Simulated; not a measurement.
# How the atoms sit in HgSe

HgSe, hexagonal, space group P6₃/mmc (No. 194), a = 3.964 Å and c = 6.842 Å. This is the relaxed structure, by PBEsol.

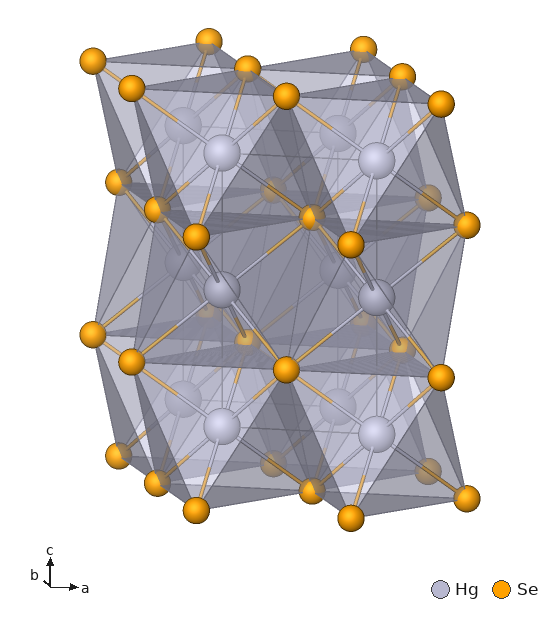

The Hg atoms sit inside the shaded polyhedra. The frame is the conventional cell. Atoms beyond the cell are drawn where they complete the neighbours of those inside.

Around each Hg lie six Se, at the corners of an octahedron, 2.86 Å away. The HgSe₆ octahedra share faces, edges and corners with one another. Each Se is bound to six Hg. Taken together, the bonds run through the whole crystal in three dimensions.

The conventional cell holds 2 formula units in 93.1 Å³, which makes a density of 9.97 g/cm³. The structure was constructed for the calculation and doesn't come from an experiment.

Cost of the run (cell relaxation, PBEsol, HgSe, 4 atoms, k-mesh 12×12×6, cutoff 420 eV): 14 s of wall time on 4 threads of Arm Neoverse V2, shared host.
